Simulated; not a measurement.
## Electronic structure of CH7NSi in real space

| atom | x (Å) | y (Å) | z (Å) |
| --- | --- | --- | --- |
| Si | -0.8106 | 0.0338 | 0.3171 |
| N | 0.8218 | 0.9988 | 0.2487 |
| C | -0.0928 | -1.2664 | -0.6643 |
| H | 1.0141 | 0.0000 | -0.3716 |
| H | -1.7827 | 1.0086 | -0.2497 |
| H | -1.0349 | -0.1144 | 1.7813 |
| H | 0.8605 | 1.8601 | -0.2873 |
| H | 1.3696 | 1.0971 | 1.0977 |
| H | 0.1011 | -2.2249 | -0.1851 |
| H | -0.4461 | -1.3927 | -1.6867 |

A transition-state structure; geometry: PBE0-D4/def2-TZVP.

Computed with an electronic-structure code, RKS PBE0-D4/def2-TZVPP.

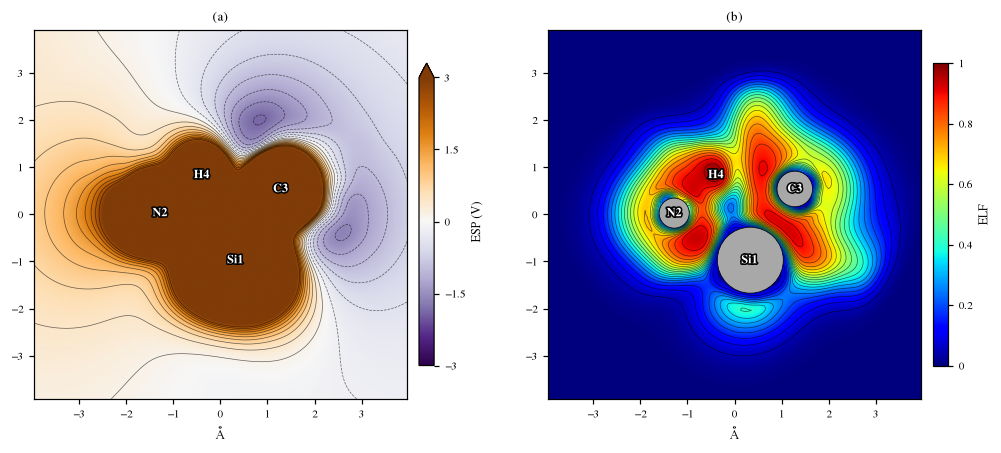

Figure 1. (a) molecular electrostatic potential; (b) ELF on the plane of atoms Si1, N2 and H4. Grey discs cover the atomic cores in the ELF map.

Question: What do the fields say about this system?

Answer:
- The plane passes through Si, N, C and H nuclei.
- C–Si (1.78 Å): the ELF peaks at about 0.90 between the atoms: a covalent bond.
- Si–N (1.90 Å): the ELF peaks at about 0.90 between the atoms; a shared but strongly polarised pair.
- In this plane, outside the dense part of the molecule, the potential is most negative (−1.9 V) near C3.

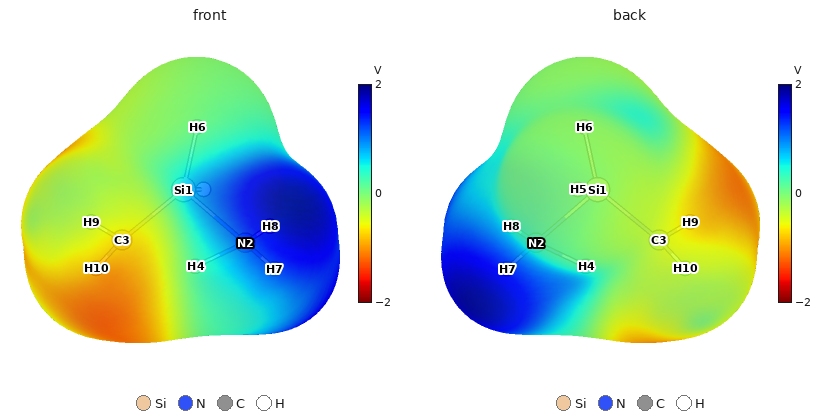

Figure 2. The electrostatic potential painted on the density surface at 0.001 e/bohr³, seen from the front and from behind; red is negative and blue positive.

Question: Which sites attract a positive test charge, and which a negative one?

Answer: A positive charge is drawn to the negative regions and a negative charge to the positive ones. The most negative region (about −1.3 V) lies over C3, the most positive (about +1.9 V) over H7 and H8.

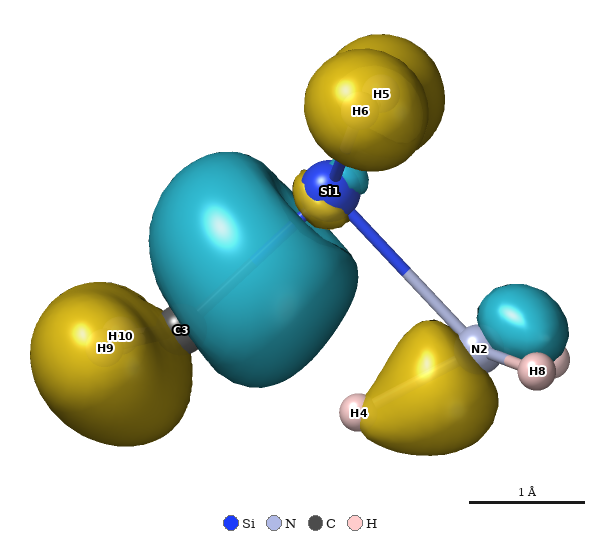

Figure 3. The HOMO−1 at ±0.15 Å⁻³ᐟ² (yellow and cyan are the two phases), seen across its widest extent.

Question: Describe this orbital and give its energy.

Answer: Its weight (Hirshfeld) is mainly on C3 (about 40 %), Si1 (about 25 %), N2 (about 10 %), H9 (about 5 %) and H10 (about 5 %). Its energy is −8.74 eV.

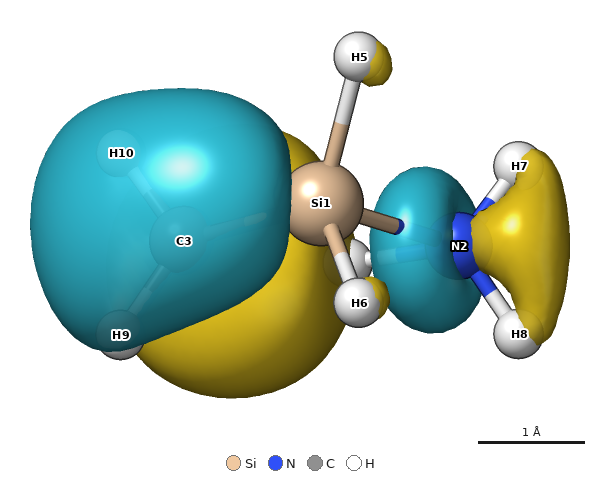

Figure 4. The HOMO at ±0.1 Å⁻³ᐟ² (yellow and cyan are the two phases), seen from one side.

Question: What is the character of this orbital?

Answer: By Hirshfeld shares it lies mainly on C3 (about 50 %), Si1 (about 15 %), N2 (about 10 %) and H4 (about 10 %). Its energy is −5.30 eV.

Time and hardware: the PBE0-D4/def2-TZVPP run behind this (10 atoms in its input) took 2.3 s on 2 threads of Arm Neoverse V2. Launch command: `dft run in.yaml --threads 2 --pin off --events-out ev --progress --plain --max-ram 4352MiB`. The host was shared, so the time is rough. The program was a development build.
